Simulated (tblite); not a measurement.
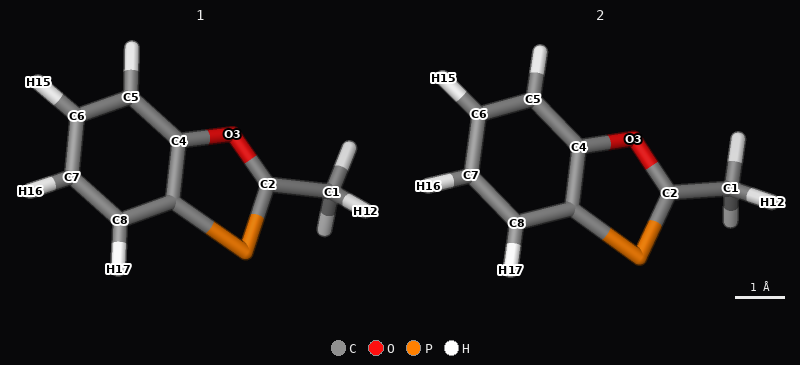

Two geometries of C₈H₇OP, drawn at one scale. One is the start of a relaxation, the other its converged end. Style: stick. Shown at a tilt.

Computed with GFN2-xTB geometry optimisation, gas phase (tblite 0.8.0). 

Question: Which geometry has the lower energy?

Answer: Structure 2 is the relaxed one. An H atom moves most after the best rigid fit: 0.31 Å. Largest moves by element: H 0.31 Å, P 0.21 Å, C 0.18 Å, O 0.10 Å. Among the contacts that change: C–P 1.912 → 1.787 Å, C–O 1.279 → 1.350 Å, C–O 1.300 → 1.346 Å, C–P 1.679 → 1.714 Å. Among the angles between lasting bonds that change: C–C–P 111.8° → 127.9°, C–C–O 127.6° → 115.4°, O–C–C 130.5° → 124.0°. After 27 geometry steps the energy has fallen by 0.757 eV. The run took 0.22 s on 1 thread of Arm Neoverse V1, on a shared host.
